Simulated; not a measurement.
# Which axis? Three views of CsSnBr₃

CsSnBr₃ in the tetragonal space group P4/mbm; a = 8.254 Å and c = 5.942 Å. Cell and atoms were relaxed with PBE.

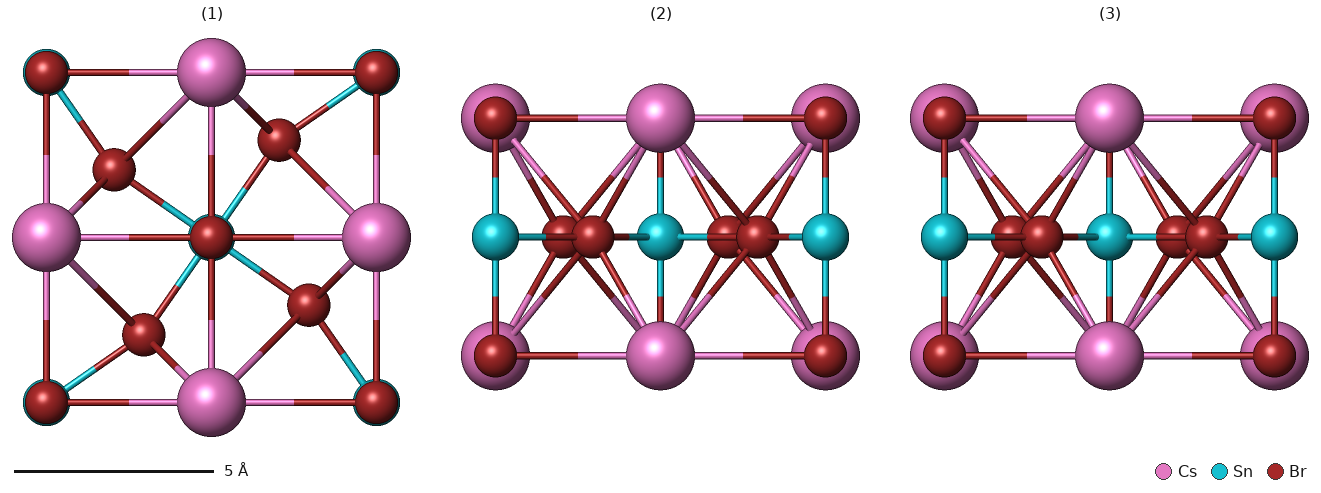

## Questions

1. Which panel looks down c?

## Answers

1. Panel (1). Down c the outline of a tetragonal cell is a square, 8.25 Å on a side. The other two show rectangles of 8.25 by 5.94 Å.

Atoms that lie behind one another merge in such a view: the 27 balls drawn show at 13 places down a, 13 places down b and 13 places down c.

This arrangement was built for the calculation; it isn't taken from a measured crystal.

The run (cell relaxation, PBE, CsSnBr3, 10 atoms, k-mesh 6×6×8, cutoff 420 eV) took 25 s on 8 threads of Arm Neoverse V1, shared host.
